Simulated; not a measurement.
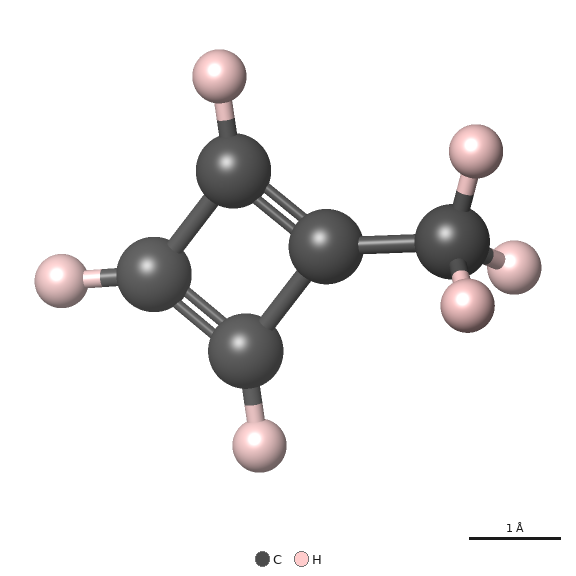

The picture shows the input geometry.

Input file:

```yaml
crystal:
  periodic: [false, false, false]
  atoms:
    - {symbol: C, position_ang: [-1.659536, 0.098621, 0.117099]}
    - {symbol: C, position_ang: [-0.194296, -0.007898, 0.098630]}
    - {symbol: C, position_ang: [0.781459, -0.238127, 0.975222]}
    - {symbol: C, position_ang: [1.838055, -0.112312, -0.164179]}
    - {symbol: C, position_ang: [0.875694, 0.118635, -1.050072]}
    - {symbol: H, position_ang: [-1.985181, 1.082844, -0.239384]}
    - {symbol: H, position_ang: [-2.053688, -0.054805, 1.123339]}
    - {symbol: H, position_ang: [-2.114488, -0.640242, -0.552869]}
    - {symbol: H, position_ang: [0.820473, -0.431926, 2.038333]}
    - {symbol: H, position_ang: [2.916214, -0.184174, -0.211902]}
    - {symbol: H, position_ang: [0.840694, 0.312182, -2.113418]}
basis:
  gaussian: {orbitals: "6-31G*"}
hamiltonian: {xc: {name: revPBE}, dispersion: d4}
md: {timestep: 2 fs, n_steps: 50, ensemble: nvt_langevin, temperature: 300, initial_velocities: maxwell_boltzmann, friction: 0.01, seed: 239}
```

Command:

```sh
dft run in.yaml --threads 2 --pin off --events-out ev --progress --plain --max-ram 4352MiB
```

What the program printed (its end):

```
mean field -5277.34612726 eV, -193.9388930631 hartree, gradient 1.4e-5 eV, S^2 0.000000; 1 other end points of the search recorded, 0 dependent functions left out
the calculation of the forces begins
reference -5277.34615459 eV, -193.9388940675 hartree; 18, 18 occupied and 69, 69 virtual orbitals, 1083 factors
md step    50: t =   100.00 fs  T =   208.5 K  F+E_penalty+E_count = -5278.05851549 eV  E_kin = 0.296490 eV  (54 SCF iters, 5 dispersion substeps)
Total energy: -5278.05854283 eV, -193.9650738522 hartree
Atom 0 at    -1.585895     0.383043     0.272717 Å, force     1.774045     1.214701    -1.710389 eV/Å
Atom 1 at    -0.134525     0.011761     0.195169 Å, force    -1.250765     0.270692     0.858557 eV/Å
Atom 2 at     0.879138    -0.491274     0.940005 Å, force    -0.079519    -0.050724    -0.611251 eV/Å
Atom 3 at     1.870698    -0.020645    -0.219028 Å, force    -1.184151     0.360448    -0.747723 eV/Å
Atom 4 at     0.818443     0.471572    -0.922150 Å, force     1.065981     0.003658     0.152416 eV/Å
Atom 5 at    -1.606583     1.511830     0.337468 Å, force    -0.266747    -0.630321     0.305755 eV/Å
Atom 6 at    -2.146610    -0.103082     1.008205 Å, force    -1.065809    -0.722192     1.698818 eV/Å
Atom 7 at    -2.027812     0.175620    -0.710724 Å, force    -0.288562    -0.153687    -0.244039 eV/Å
Atom 8 at     0.987814    -1.048909     1.864480 Å, force    -0.006523    -0.005318     0.210042 eV/Å
Atom 9 at     2.901650    -0.027110    -0.475356 Å, force     1.279748    -0.207107     0.185423 eV/Å
Atom 10 at     0.691918     1.063507    -1.829656 Å, force     0.022302    -0.080148    -0.097608 eV/Å
Dipole moment:    -0.111593     0.059864    -0.021087 e Å
```

The run converged.

Cost: the run behind this (11 atoms in its input) took 77 s on 2 threads of Arm Neoverse V1. The host was shared, so the time is rough. The program was a development build.
